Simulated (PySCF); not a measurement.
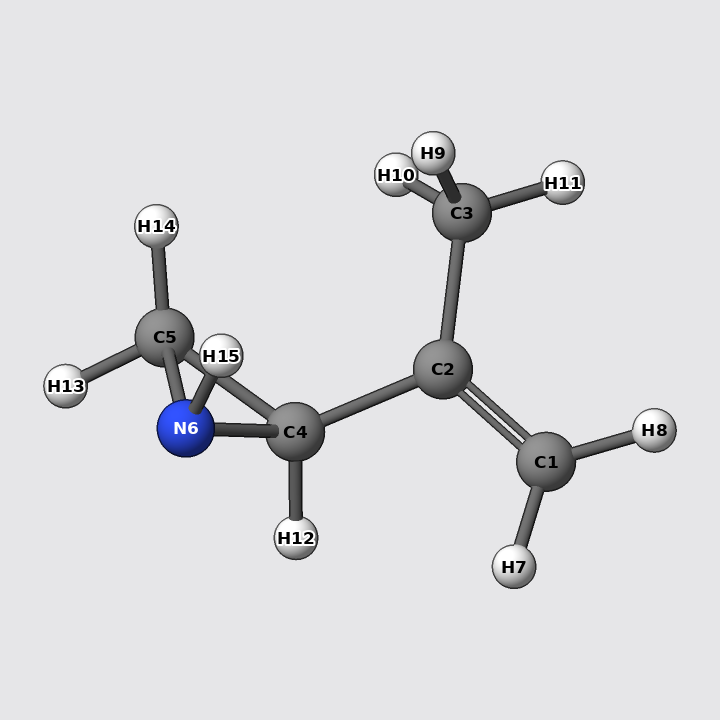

The questions are on isotropic NMR shieldings of the H atoms. Geometry: a frame of a GFN2-xTB molecular-dynamics simulation, not a minimum. Method: GIAO PBE0/pcSseg-1 NMR shielding, non-relativistic, gas phase (PySCF 2.14.0).

Q: Which H atom is the most shielded (lowest chemical shift)?

A: H15 (32.37 ppm).

Q: Which H atom is the least shielded (highest chemical shift)?

A: H7 (25.99 ppm).

Q: How wide is the range of H shifts?

A: 6.38 ppm.

Give the isotropic NMR shieldings of the H atoms atom by atom.

```csv
atom,σ (ppm)
H7,25.99
H8,26.15
H9,30.33
H10,30.42
H11,29.70
H12,28.55
H13,30.03
H14,30.61
H15,32.37
```

Run time: the PBE0/pcSseg-1 NMR shielding run behind this (15 atoms in its input) took 40 s of wall time on one thread (processor not recorded).
